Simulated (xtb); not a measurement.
# Frequency calculation, with input and output: Si₂H₃OF

- system: Si₂H₃OF, SMILES F[Si]O[SiH3]
- method: GFN2-xTB (xtb 6.7.1 later snapshot)

The geometry was optimised with GFN2-xTB.

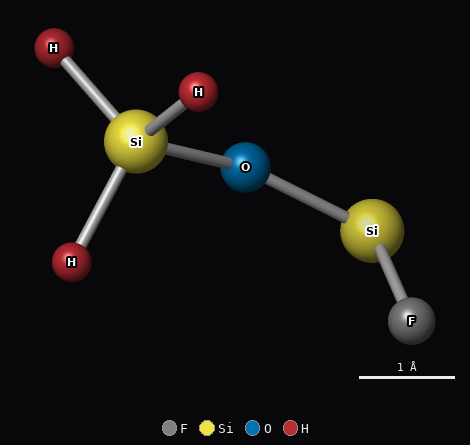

The structure (ball-and-stick view, seen at a tilt). Bond lengths as drawn: F–Si 1.64 Å, H–Si 1.46 Å and O–Si 1.61 to 1.63 Å.

Key numbers:

```csv
quantity,value
outcome,converged
electrons treated,24
total energy,−13.918642 hartree
dispersion energy,−0.004356 hartree
basis functions,31
HOMO,−10.37 eV
LUMO,−6.64 eV
zero-point energy,0.030421 hartree
dipole moment,0.95 D
"wavenumbers, lowest and highest",32i and 2293 cm⁻¹
hardware,"1 thread of Arm Neoverse V1, 24 GiB of memory available, shared host"
wall time,0.93 s
peak memory,0.076 GiB
```

Input file (mol.xyz):
```
7

F      0.607002    -1.910253     1.601481
Si    -0.465512    -2.141384     0.386840
O     -0.452137    -0.667272    -0.257387
Si     0.001241     0.889407    -0.396755
H     -0.754631     1.347355    -1.558944
H     -0.382470     1.570997     0.837711
H      1.446407     0.911050    -0.612846
```

Command:
```bash
xtb mol.xyz --hess --raman -c 0 --ptb > run.log
```

Log:
```
* xtb version 6.7.1
   ID    Z sym.   atoms
    1    9 F      1
    2   14 Si     2, 4
    3    8 O      3
    4    1 H      5-7

           -------------------------------------------------
          |                Calculation Setup                |
           -------------------------------------------------

          program call               : xtb mol.xyz --hess --raman -c 0 --ptb
          coordinate file            : mol.xyz
          omp threads                :                     1

           -------------------------------------------------
          |                 G F N 2 - x T B                 |
           -------------------------------------------------

      * Hamiltonian:
        H0-scaling (s, p, d)           1.850000    2.230000    2.230000
        zeta-weighting                 0.500000
      * Dispersion:
        s8                             2.700000
        a1                             0.520000
        a2                             5.000000
        s9                             5.000000
      * Repulsion:
        kExp                           1.500000    1.000000
        rExp                           1.000000
      * Coulomb:
        alpha                          2.000000
        third order                    shell-resolved
        anisotropic                    true
        a3                             3.000000
        a5                             4.000000
        cn-shift                       1.200000
        cn-exp                         4.000000
        max-rad                        5.000000

          ...................................................
          :                      SETUP                      :
          :.................................................:
          :  # basis functions                  31          :
          :  # atomic orbitals                  29          :
          :  # shells                           13          :
          :  # electrons                        24          :
          :  max. iterations                   250          :
          :  Hamiltonian                  GFN2-xTB          :
          :  restarted?                      false          :
          :  GBSA solvation                  false          :
          :  PC potential                    false          :
          :  electronic temp.          300.0000000     K    :
          :  accuracy                    1.0000000          :
          :  -> integral cutoff          0.2500000E+02      :
          :  -> integral neglect         0.1000000E-07      :
          :  -> SCF convergence          0.1000000E-05 Eh   :
          :  -> wf. convergence          0.1000000E-03 e    :
          :  Broyden damping             0.4000000          :
          :  net charge                          0          :
          :  unpaired electrons                  0          :
          ...................................................

 iter      E             dE          RMSdq      gap      omega  full diag
   1    -13.9204134 -0.139204E+02  0.102E+01    3.75       0.0  T
   2    -13.9759051 -0.554917E-01  0.557E+00    3.75       1.0  T
   3    -13.9811775 -0.527237E-02  0.345E+00    3.57       1.0  T
   4    -13.9838134 -0.263593E-02  0.186E+00    3.59       1.0  T
   5    -13.9840033 -0.189862E-03  0.564E-01    3.73       1.0  T
   6    -13.9844709 -0.467585E-03  0.339E-01    3.70       1.0  T
   7    -13.9846072 -0.136367E-03  0.116E-01    3.73       1.0  T
   8    -13.9846333 -0.261130E-04  0.271E-02    3.73       1.4  T
   9    -13.9846331  0.280112E-06  0.198E-02    3.73       1.9  T
  10    -13.9846338 -0.703863E-06  0.589E-03    3.73       6.4  T
  11    -13.9846338 -0.740935E-07  0.541E-04    3.73      69.9  T
  12    -13.9846338  0.546967E-09  0.608E-04    3.73      62.1  T

   *** convergence criteria satisfied after 12 iterations ***

         #    Occupation            Energy/Eh            Energy/eV
      -------------------------------------------------------------
         1        2.0000           -0.8212070             -22.3462
       ...           ...                  ...                  ...
         6        2.0000           -0.4973548             -13.5337
         7        2.0000           -0.4968503             -13.5200
         8        2.0000           -0.4843242             -13.1791
         9        2.0000           -0.4739546             -12.8970
        10        2.0000           -0.4201770             -11.4336
        11        2.0000           -0.4173972             -11.3580
        12        2.0000           -0.3809977             -10.3675 (HOMO)
        13                         -0.2439482              -6.6382 (LUMO)
        14                         -0.1934072              -5.2629
        15                         -0.1626936              -4.4271
        16                         -0.1598881              -4.3508
        17                         -0.1462681              -3.9802
       ...                                ...                  ...
        29                          0.9486471              25.8140
      -------------------------------------------------------------
                  HL-Gap            0.1370495 Eh            3.7293 eV
             Fermi-level           -0.3124730 Eh           -8.5028 eV

 SCC (total)                   0 d,  0 h,  0 min,  0.004 sec
 SCC setup                      ...        0 min,  0.000 sec (  1.416%)
 Dispersion                     ...        0 min,  0.000 sec (  0.585%)
 classical contributions        ...        0 min,  0.000 sec (  0.144%)
 integral evaluation            ...        0 min,  0.001 sec ( 14.271%)
 iterations                     ...        0 min,  0.003 sec ( 58.952%)
 molecular gradient             ...        0 min,  0.001 sec ( 22.912%)
 printout                       ...        0 min,  0.000 sec (  1.414%)

         :::::::::::::::::::::::::::::::::::::::::::::::::::::
         ::                     SUMMARY                     ::
         :::::::::::::::::::::::::::::::::::::::::::::::::::::
         :: total energy             -13.918641717050 Eh    ::
         :: gradient norm              0.000017996574 Eh/a0 ::
         :: HOMO-LUMO gap              3.729307606068 eV    ::
         ::.................................................::
         :: SCC energy               -13.984632820703 Eh    ::
         :: -> isotropic ES            0.050926138182 Eh    ::
         :: -> anisotropic ES         -0.002721710977 Eh    ::
         :: -> anisotropic XC         -0.005272292778 Eh    ::
         :: -> dispersion             -0.004355615839 Eh    ::
         :: repulsion energy           0.065991103653 Eh    ::
         :: add. restraining           0.000000000000 Eh    ::
         :: total charge              -0.000000000000 e     ::
         :::::::::::::::::::::::::::::::::::::::::::::::::::::

           -------------------------------------------------
          |                Numerical Hessian                |
           -------------------------------------------------
step length          :   0.00500
SCC accuracy         :   0.30000
Hessian scale factor :   1.00000
frozen atoms in %    :   0.00000    0
RMS gradient         :   0.00002
estimated CPU  time      0.00 min
Hessian matrix computed using GFN2-xTB.

           -------------------------------------------------
          |                      P T B                      |
           -------------------------------------------------

                              @@@ @

Calculating vibrational intensities using PTB ...
estimated CPU  time      0.01 min
... done.

writing file <hessian>, containing the non-mass-weighted Hessian matrix in atomic units (Eₕ/Bohr²).

 projected vibrational frequencies (cm⁻¹)
eigval :       -0.00    -0.00    -0.00     0.00     0.00     0.00
eigval :      -31.92    91.49   129.01   319.92   579.16   601.10
eigval :      619.37   715.14   770.17   780.56   819.78  1091.38
eigval :     2267.28  2275.91  2292.81
           -------------------------------------------------
          |                Property Printout                |
           -------------------------------------------------

    * Orbital Energies and Occupations

         #    Occupation            Energy/Eh            Energy/eV
      -------------------------------------------------------------
         1        2.0000           -0.8212052             -22.3461
         2        2.0000           -0.7517065             -20.4550
         3        2.0000           -0.6851664             -18.6443
         4        2.0000           -0.5626390             -15.3102
         5        2.0000           -0.5046867             -13.7332
         6        2.0000           -0.4973545             -13.5337
         7        2.0000           -0.4968503             -13.5200
         8        2.0000           -0.4843249             -13.1792
         9        2.0000           -0.4739553             -12.8970
        10        2.0000           -0.4201768             -11.4336
        11        2.0000           -0.4173973             -11.3580
        12        2.0000           -0.3809931             -10.3673 (HOMO)
        13                         -0.2439419              -6.6380 (LUMO)
        14                         -0.1934032              -5.2628
        15                         -0.1626914              -4.4271
        16                         -0.1598859              -4.3507
        17                         -0.1462643              -3.9801
        18                         -0.1108278              -3.0158
        19                         -0.0547198              -1.4890
        20                         -0.0393609              -1.0711
        21                         -0.0073191              -0.1992
        22                          0.0816450               2.2217
        23                          0.1152266               3.1355
       ...                                ...                  ...
        29                          0.9486501              25.8141
      -------------------------------------------------------------
                  HL-Gap            0.1370512 Eh            3.7294 eV
             Fermi-level           -0.3124675 Eh           -8.5027 eV

     #   Z          covCN         q      C6AA      α(0)
     1   9          0.704    -0.290    12.214     4.127
     2  14          1.540     0.511   183.056    28.828
     3   8          1.540    -0.439    21.706     6.285
Molecule has the following symmetry elements: (sigma)
It seems to be the Cs point group
     4  14          3.592     0.526    97.571    18.979
     5   1          0.919    -0.108     5.869     3.789
     6   1          0.919    -0.100     5.558     3.687
     7   1          0.919    -0.100     5.552     3.685

 Mol. C6AA /au·bohr⁶  :       1441.774046
 Mol. C8AA /au·bohr⁸  :      64734.975631
 Mol. α(0) /au        :         69.379866

Wiberg/Mayer (AO) data.
largest (>0.10) Wiberg bond orders for each atom

 ---------------------------------------------------------------------------
     #   Z sym  total        # sym  WBO       # sym  WBO       # sym  WBO
 ---------------------------------------------------------------------------
     1   9      1.178 --     2      1.136
     2  14      2.396 --     3      1.182     1      1.136
     3   8      2.366 --     2      1.182     4      1.070
     4  14      3.815 --     3      1.070     7      0.892     6      0.892
                             5      0.889
     5   1      0.988 --     4      0.889
     6   1      0.990 --     4      0.892
     7   1      0.990 --     4      0.892
 ---------------------------------------------------------------------------

Topologies differ in total number of bonds
Writing topology from bond orders to xtbtopo.mol

molecular dipole:
                 x           y           z       tot (Debye)
 q only:       -0.451      -0.328      -0.407
   full:       -0.119       0.245      -0.256       0.950
molecular quadrupole (traceless):
                xx          xy          yy          xz          yz          zz
 q only:       -1.317       4.027       5.916      -2.314       1.895      -4.600
  q+dip:        1.002       0.931       0.345      -2.471       2.185      -1.347
   full:        0.535      -0.011       1.034      -3.811       1.156      -1.569

           -------------------------------------------------
          |               Frequency Printout                |
           -------------------------------------------------
 projected vibrational frequencies (cm⁻¹)
eigval :       -0.00    -0.00    -0.00     0.00     0.00     0.00
eigval :      -31.92    91.49   129.01   319.92   579.16   601.10
eigval :      619.37   715.14   770.17   780.56   819.78  1091.38
eigval :     2267.28  2275.91  2292.81
 reduced masses (amu)
    1:      7.00    2:     12.56    3:      8.28    4:     15.73    5:     14.48    6:      5.87
    7:      1.15    8:      7.37    9:      7.01   10:     11.21   11:      3.30   12:      1.16
   13:      1.45   14:     12.91   15:      1.06   16:      1.09   17:      1.19   18:     12.65
   19:      1.05   20:      1.04   21:      1.02
 IR intensities (km·mol⁻¹)
    1:      0.10    2:      0.08    3:      0.06    4:      0.01    5:      0.00    6:      0.29
    7:      0.07    8:      2.24    9:      8.99   10:     37.33   11:     14.62   12:    103.08
   13:     76.54   14:    185.92   15:    164.44   16:    229.76   17:    474.12   18:    550.63
   19:    153.98   20:    140.93   21:     73.02
 Raman intensities (Ä⁴*amu⁻¹)
    1:      0.42    2:      0.25    3:      0.14    4:      0.05    5:      0.01    6:      0.06
    7:      0.00    8:      0.88    9:      0.72   10:      1.48   11:     15.85   12:      4.98
   13:      6.60   14:      3.30   15:     17.89   16:     17.87   17:      6.02   18:      6.50
   19:     97.89   20:    121.65   21:    227.65
 output can be read by thermo (or use thermo option).
 writing <g98.out> molden fake output.
 recommended (thermochemical) frequency scaling factor: 1.0
           -------------------------------------------------
          |             Thermodynamic Functions             |
           -------------------------------------------------

cs  symmetry found (for desy threshold:  0.10E+00) used in thermo

          ...................................................
          :                      SETUP                      :
          :.................................................:
          :  # frequencies                          14      :
          :  # imaginary freq.                       1      :
          :  linear?                             false      :
          :  only rotor calc.                    false      :
          :  symmetry                               cs      :
          :  rotational number                       1      :
          :  scaling factor                  1.0000000      :
          :  rotor cutoff                   50.0000000 cm⁻¹ :
          :  imag. cutoff                  -20.0000000 cm⁻¹ :
          :.................................................:

    mode    ω/cm⁻¹     T·S(HO)/kcal·mol⁻¹    T·S(FR)/kcal·mol⁻¹   T·S(vib)
   ------------------------------------------------------------------------
       1     91.49    -1.08165 ( 91.81%)    -0.87721 (  8.19%)    -1.06491
       2    129.01    -0.88276 ( 97.79%)    -0.77552 (  2.21%)    -0.88039
   ------------------------------------------------------------------------

   temp. (K)  partition function   enthalpy   heat capacity  entropy
                                   cal/mol     cal/K/mol   cal/K/mol   J/K/mol
 298.15  VIB   10.1                 1685.363     11.615     10.191
         ROT  0.107E+06              888.727      2.981     26.001
         INT  0.109E+07             2574.090     14.596     36.192
         TR   0.280E+26             1481.212      4.968     39.540
         TOT                        4055.3027    19.5641    75.7312   316.8593

       T/K    H(0)-H(T)+PV         H(T)/Eh          T*S/Eh         G(T)/Eh
   ------------------------------------------------------------------------
    298.15    0.646254E-02    0.368830E-01    0.359823E-01    0.900719E-03
   ------------------------------------------------------------------------

         :::::::::::::::::::::::::::::::::::::::::::::::::::::
         ::                  THERMODYNAMIC                  ::
         :::::::::::::::::::::::::::::::::::::::::::::::::::::
         :: total free energy         -13.917740998372 Eh   ::
         ::.................................................::
         :: total energy              -13.918641717832 Eh   ::
         :: zero point energy           0.030420510842 Eh   ::
         :: G(RRHO) w/o ZPVE           -0.029519791381 Eh   ::
         :: G(RRHO) contrib.            0.000900719460 Eh   ::
         :::::::::::::::::::::::::::::::::::::::::::::::::::::
imag cut-off (cm-1) :    5.00
 found            1  significant imaginary frequency
 writing imag mode distorted coords to xtbhess.xyz
 for further optimization.

           -------------------------------------------------
          | TOTAL ENERGY              -13.918641717832 Eh   |
          | TOTAL ENTHALPY            -13.881758670818 Eh   |
          | TOTAL FREE ENERGY         -13.917740998372 Eh   |
          | GRADIENT NORM               0.000019111387 Eh/α |
          | HOMO-LUMO GAP               3.729353628825 eV   |
           -------------------------------------------------

------------------------------------------------------------------------
------------------------------------------------------------------------
 total:
 *  cpu-time:     0 d,  0 h,  0 min,  0.915 sec
 * ratio c/w:     1.000 speedup
 SCF:
 *  cpu-time:     0 d,  0 h,  0 min,  0.004 sec
 * ratio c/w:     1.000 speedup
 analytical hessian:
 *  cpu-time:     0 d,  0 h,  0 min,  0.902 sec
 * ratio c/w:     1.000 speedup
```

Standard error:
```
normal termination of xtb
```

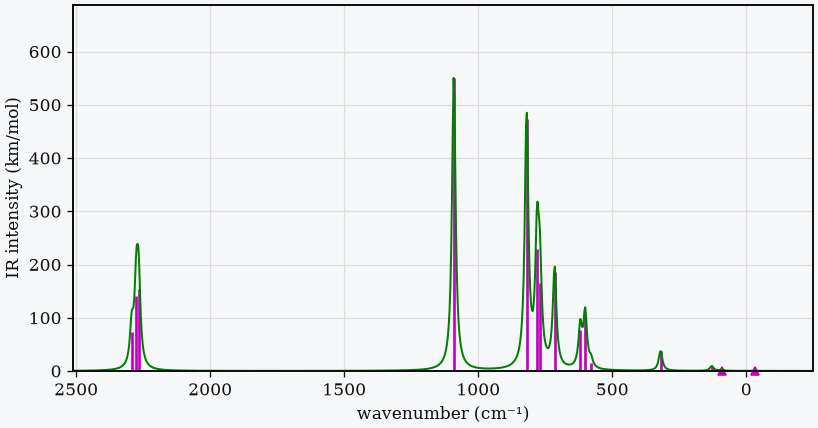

Harmonic infrared spectrum, unscaled: sticks (degenerate modes added up, dark ones marked on the axis) with a Lorentzian envelope of 16 cm⁻¹ full width, scaled to the tallest stick; imaginary modes are drawn at negative wavenumbers. 15 modes from 32i to 2293 cm⁻¹, 1 imaginary beyond 8i (32i cm⁻¹): not a clean minimum; so soft a mode can be a shallow saddle, an incomplete relaxation or noise of the force constants. The strongest line is at 1091 cm⁻¹ (551 km/mol). All modes, in cm⁻¹ (km/mol): 32i (0.1), 91 (2.2), 129 (9.0), 320 (37), 579 (14.6), 601 (103), 619 (77), 715 (186), 770 (164), 781 (230), 820 (474), 1091 (551), 2267 (154), 2276 (141), 2293 (73).

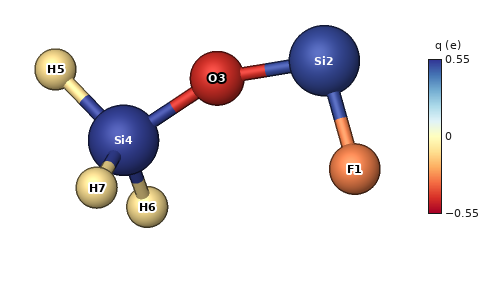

Mulliken charges, as the colour of each atom (ball-and-stick view, seen at a tilt; atoms are numbered from 1 in the order of the input). By element: F −0.29, Si +0.51 to +0.53, O −0.44 and H −0.11 to −0.10 e.
